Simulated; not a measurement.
# Infrared lines of TiO₂

TiO₂ (space group P3̄m1, No. 164), with a = 2.974 Å and c = 4.760 Å. The modes were computed with r²SCAN by linear response (a plane-wave cutoff of 500 eV and 9 × 9 × 4 k-points), at the computed lattice constants. Each line is drawn with a width of 12 cm⁻¹, chosen for the plot; the lines are those of transverse modes, and the longitudinal ones of polar modes lie higher.

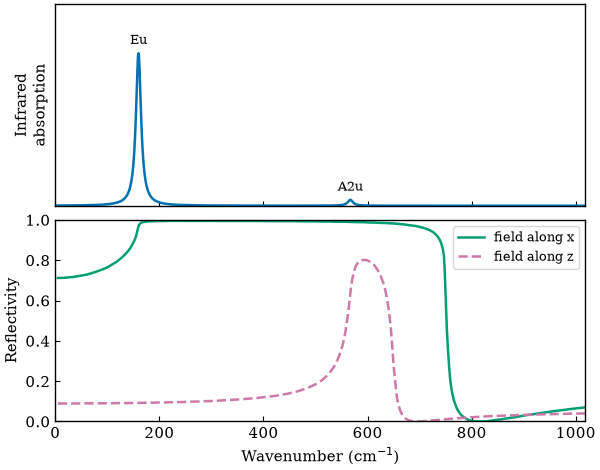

Of the 9 modes at the zone centre three are acoustic. The other 6 lie at four frequencies. The strongest infrared line is the Eu one at 159.9 cm⁻¹. With the field along x more than 80 % of the light is reflected from about 120 to 745 cm⁻¹: the reststrahlen band. The reflectivity treats each mode as an oscillator whose damping is assumed to be 2 % of its frequency. Away from the zone centre this structure has imaginary frequencies with r²SCAN, so it isn't stable at this level.

| frequency (cm⁻¹) | modes | symmetry | infrared (strongest = 100) |
| --- | --- | --- | --- |
| 159.9 | 2 | Eu | 100 |
| 505.8 | 2 | Eg | 0 |
| 566.8 | 1 | A2u | 3.9 |
| 605.2 | 1 | A1g | 0 |

This is a hypothetical crystal: its structure was drawn up for calculations, not measured.

The run (DFPT phonons, r2SCAN, TiO2, 3 atoms, k-mesh 9×9×4, cutoff 500 eV) took 57 s on 4 threads of Arm Neoverse V2, shared host.
